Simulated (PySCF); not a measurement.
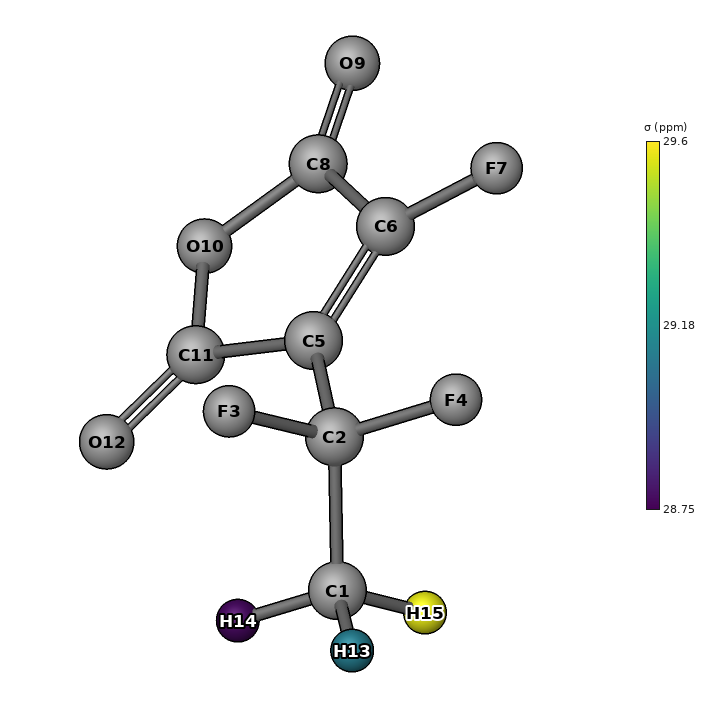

Atoms are coloured by their isotropic NMR shieldings (H only, the others grey). The geometry was computed by an optimisation with PBE0-D3(BJ)/def2-SVP. No frequency run is at hand to confirm it as a minimum. Method: GIAO PBE0/pcSseg-1 NMR shielding, non-relativistic, IEF-PCM dichloromethane (PySCF 2.14.0).

Give the isotropic NMR shieldings of the H atoms atom by atom.

```json
{"atom": "H13", "σ (ppm)": "29.11"}
{"atom": "H14", "σ (ppm)": "28.78"}
{"atom": "H15", "σ (ppm)": "29.56"}
```

The PBE0/pcSseg-1 NMR shielding run behind this (15 atoms in its input) took 26 s of wall time on one thread of AMD EPYC 9R45, with a peak memory of 1.2 GiB. The host was shared, so the time is rough.
